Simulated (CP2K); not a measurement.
# CH6NSn (SMILES [CH3][SnH][NH2]), step by step

We compute a geometry optimisation (GFN0-xTB), then a short trajectory (GFN0-xTB) of CH6NSn. 

The calculation is run with CP2K 2026.2.

4 further runs of the same task are left out: 1 that didn't finish, 3 set aside as unsound or not needed.

### 1 The molecule

CH6NSn: 9 atoms, total charge 0, spin state doublet. As SMILES, `[CH3][SnH][NH2]`. Geometry: a GFN2-xTB relaxation, a rough one for these elements and not checked as a minimum. This is one conformer, not always the lowest. The run starts from this shape.

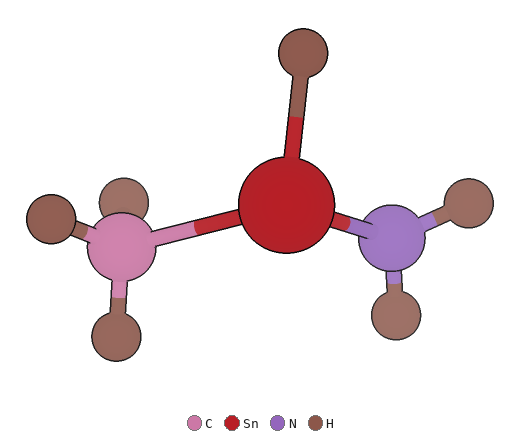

Viewed from a chosen angle; carbon pink, tin red, nitrogen purple, hydrogen brown.

### 2 A geometry optimisation at GFN0-xTB (run 1)

molecule.xyz reads:

```xyz
9

C     -0.911050     0.943720    -0.856350
Sn     1.064970     0.572870     0.241090
N      0.476670    -1.163870     1.217880
H     -1.181090     0.003170    -1.317450
H     -0.778500     1.710120    -1.609430
H     -1.672070     1.247280    -0.147600
H      2.140260    -0.309130    -0.940910
H      1.152270    -1.840160     1.540340
H     -0.291460    -1.164000     1.872420
```

molecule.inp reads:

```
&GLOBAL
    PROJECT molecule
    RUN_TYPE GEO_OPT
    PRINT_LEVEL LOW
&END GLOBAL
&FORCE_EVAL
    METHOD QUICKSTEP
    &DFT
        CHARGE 0
        MULTIPLICITY 2
        UNRESTRICTED_KOHN_SHAM T
        &QS
            METHOD XTB
            EPS_DEFAULT 1.0E-10
            &XTB
                GFN_TYPE 0
                CHECK_ATOMIC_CHARGES F
            &END XTB
        &END QS
        &POISSON
            PERIODIC NONE
            POISSON_SOLVER ANALYTIC
        &END POISSON
        &SCF
            SCF_GUESS ATOMIC
            EPS_SCF 1.0E-07
            MAX_SCF 150
            ADDED_MOS 4
            &DIAGONALIZATION
                ALGORITHM STANDARD
            &END DIAGONALIZATION
            &MIXING
                METHOD DIRECT_P_MIXING
                ALPHA 0.4
            &END MIXING
            &SMEAR ON
                METHOD FERMI_DIRAC
                ELECTRONIC_TEMPERATURE [K] 300
            &END SMEAR
        &END SCF
        &PRINT
            &MOMENTS
                PERIODIC F
                REFERENCE COM
                MAX_MOMENT 1
            &END MOMENTS
            &MULLIKEN OFF
            &END MULLIKEN
            &HIRSHFELD OFF
            &END HIRSHFELD
        &END PRINT
    &END DFT
    &SUBSYS
        &CELL
            ABC [angstrom] 11.8 11.6 11.5
            PERIODIC NONE
        &END CELL
        &TOPOLOGY
            COORD_FILE_NAME molecule.xyz
            COORD_FILE_FORMAT XYZ
            &CENTER_COORDINATES
            &END CENTER_COORDINATES
        &END TOPOLOGY
    &END SUBSYS
&END FORCE_EVAL
&MOTION
    &GEO_OPT
        OPTIMIZER BFGS
        MAX_ITER 100
        MAX_FORCE 4.5E-04
        RMS_FORCE 3.0E-04
    &END GEO_OPT
    &PRINT
        &TRAJECTORY
            &EACH
                GEO_OPT 1
            &END EACH
        &END TRAJECTORY
        &FORCES ON
            &EACH
                GEO_OPT 1
            &END EACH
        &END FORCES
        &RESTART OFF
        &END RESTART
        &RESTART_HISTORY OFF
        &END RESTART_HISTORY
    &END PRINT
&END MOTION
```

Launch:

```console
$ OMP_NUM_THREADS=1 cp2k.psmp molecule.inp > molecule.out
```

Log:

```text
CP2K| version string:                                       CP2K version 2026.2
[...]
 GLOBAL| Method name                                                        CP2K
[...]
 GLOBAL| Run type                                                        GEO_OPT
[...]
                             - Atoms:                                          9
[...]
                             - Spherical basis functions:                     29
[...]
 Number of electrons:                                                         10
[...]
 ENERGY| Total FORCE_EVAL ( QS ) energy [hartree]            -10.713423957381258
[...]
 OPT| Step number                                                              0
[...]
 OPT| Total energy [hartree]                                      -10.7134239574
[...]
 OPT| Step number                                                             18
[...]
 OPT| Total energy [hartree]                                      -10.7155687697
[...]
 OPT| Step number                                                             19
[...]
 OPT| Total energy [hartree]                                      -10.7155693799
[...]
 ***                    GEOMETRY OPTIMIZATION COMPLETED                      ***
[...]
  Fermi energy:                                                -0.40063448032086
[...]
 TB_DIPOLE| Moment [Debye]         -1.62166068       1.81279712       0.04900641
 TB_DIPOLE| Derivative [a.u.]       0.00000000       0.00000000       0.00000000
 ENERGY| Total FORCE_EVAL ( QS ) energy [hartree]            -10.715569379925579
[...]
```

Wall time 1.3 s (1 thread of Intel Xeon Platinum 8488C (Sapphire Rapids), shared host); peak memory 0.19 GiB.

### 3 Molecular dynamics at GFN0-xTB (NVE dynamics) (run 2)

molecule.xyz reads:

```xyz
9

C      4.795091     6.806830     4.764495
Sn     6.688236     6.496863     5.914496
N      6.113638     4.690938     6.814516
H      4.590504     5.827625     4.335712
H      4.945512     7.548585     3.985249
H      3.991017     7.114840     5.426812
H      7.611212     5.581291     4.704729
H      6.814031     3.995272     7.045266
H      5.443903     4.722936     7.575261
```

calc.py reads:

```python
import numpy as np
from ase.io import read
from ase.calculators.cp2k import CP2K
from ase import units
from ase.md.verlet import VelocityVerlet
from ase.md.velocitydistribution import MaxwellBoltzmannDistribution, Stationary, ZeroRotation

atoms = read("molecule.xyz")
atoms.set_cell([11.6, 11.6, 11.6])
atoms.center()
template = """
&FORCE_EVAL
 METHOD QUICKSTEP
 &DFT
  MULTIPLICITY 2
  LSD T
  &QS
   METHOD XTB
   EPS_DEFAULT 1.0E-10
   &XTB
    GFN_TYPE 0
    CHECK_ATOMIC_CHARGES F
   &END XTB
  &END QS
  &POISSON
   PERIODIC NONE
   POISSON_SOLVER ANALYTIC
  &END POISSON
  &SCF
   SCF_GUESS ATOMIC
   EPS_SCF 1.0E-07
   MAX_SCF 150
   ADDED_MOS 4
   &DIAGONALIZATION
    ALGORITHM STANDARD
   &END DIAGONALIZATION
   &MIXING
    METHOD DIRECT_P_MIXING
    ALPHA 0.4
   &END MIXING
   &SMEAR ON
    METHOD FERMI_DIRAC
    ELECTRONIC_TEMPERATURE [K] 300
   &END SMEAR
  &END SCF
  &PRINT
   &MOMENTS
    PERIODIC F
    REFERENCE COM
    MAX_MOMENT 1
   &END MOMENTS
   &MULLIKEN OFF
   &END MULLIKEN
   &HIRSHFELD OFF
   &END HIRSHFELD
  &END PRINT
 &END DFT
 &SUBSYS
 &END SUBSYS
&END FORCE_EVAL
"""
calc = CP2K(command="cp2k.psmp -s", label="gas", inp=template, basis_set=None, basis_set_file=None, potential_file=None, pseudo_potential=None, xc=None, cutoff=None, max_scf=None, charge=None, uks=False,
            force_eval_method=None, print_level="LOW", poisson_solver=None, stress_tensor=False)
atoms.calc = calc
MaxwellBoltzmannDistribution(atoms, temperature_K=800, rng=np.random.default_rng(1983))
Stationary(atoms)
ZeroRotation(atoms)
dyn = VelocityVerlet(atoms, timestep=1 * units.fs, trajectory="md.traj")
def report():
    print(f"{dyn.nsteps:4d} {atoms.get_potential_energy():16.6f} {atoms.get_kinetic_energy():10.6f} {atoms.get_temperature():8.1f}")
dyn.attach(report)
print("step   Epot/eV   Ekin/eV   T/K")
dyn.run(50)
```

Launch:

```console
$ OMP_NUM_THREADS=1 python calc.py
```

Log (excerpt; [...] marks lines left out):

```text
calc.py:65: DeprecationWarning: Use thermalize_momenta
  MaxwellBoltzmannDistribution(atoms, temperature_K=800, rng=np.random.default_rng(1983))
step   Epot/eV   Ekin/eV   T/K
   0      -291.585472   0.951678    818.1
   1      -291.465055   0.837393    719.8
   2      -291.278651   0.677003    581.9
   3      -291.341549   0.717606    616.9
   4      -291.393995   0.761856    654.9
   5      -291.268023   0.646473    555.7
   6      -291.088225   0.474076    407.5
   7      -290.970460   0.359481    309.0
   8      -290.966537   0.354554    304.8
   9      -291.056049   0.435591    374.4
  10      -291.108969   0.475437    408.7
  11      -290.971132   0.347975    299.1
  12      -290.837357   0.236227    203.1
  13      -290.964114   0.336272    289.1
  14      -291.029865   0.399968    343.8
  15      -290.940651   0.321964    276.8
  16      -290.838311   0.225181    193.6
  17      -290.811920   0.199773    171.7
  18      -290.879357   0.265092    227.9
  19      -291.003431   0.381569    328.0
  20      -291.069827   0.438162    376.6
  21      -290.978179   0.360839    310.2
  22      -290.959130   0.355083    305.2
  23      -291.160412   0.529867    455.5
  24      -291.249649   0.620289    533.2
  25      -291.185920   0.567763    488.0
  26      -291.118880   0.506025    435.0
[... 11 lines of this table left out ...]
  38      -291.063365   0.448343    385.4
  39      -291.141706   0.519414    446.5
  40      -291.151682   0.521074    447.9
  41      -291.007537   0.388761    334.2
  42      -290.916482   0.314469    270.3
  43      -291.073513   0.446445    383.8
  44      -291.166206   0.535822    460.6
  45      -291.091585   0.471896    405.6
  46      -290.984296   0.370970    318.9
  47      -290.944197   0.332260    285.6
  48      -290.995468   0.381296    327.8
  49      -291.100544   0.479643    412.3
  50      -291.154036   0.522737    449.3
```

gas.out (excerpt; [...] marks lines left out):

```text
CP2K| version string:                                       CP2K version 2026.2
[...]
 GLOBAL| Method name                                                        CP2K
[...]
 GLOBAL| Run type                                                   ENERGY_FORCE
[...]
  Fermi energy:                                                -0.38888552992342
[...]
 TB_DIPOLE| Moment [Debye]         -1.29703982       0.93600967       0.53942861
 TB_DIPOLE| Derivative [a.u.]       0.00000000       0.00000000       0.00000000
 EEQ| Molecular solver time[s]                                             0.000
[...]
 ENERGY| Total FORCE_EVAL ( QS ) energy [hartree]            -10.692992794466848
[...]
 Number of electrons:                                                         10
[...]
```

It took 3 s on 1 thread of Intel Xeon Platinum 8488C (Sapphire Rapids), shared host; peak memory 0.19 GiB.

### 4 Results

```
       quantity                                   value
run 1, GFN0-xTB  no result (the spin typed was ignored)
run 2, GFN0-xTB  no result (the spin typed was ignored)
```

In words: 2 of the 2 runs ended normally but are set aside, since settings or state are in doubt.
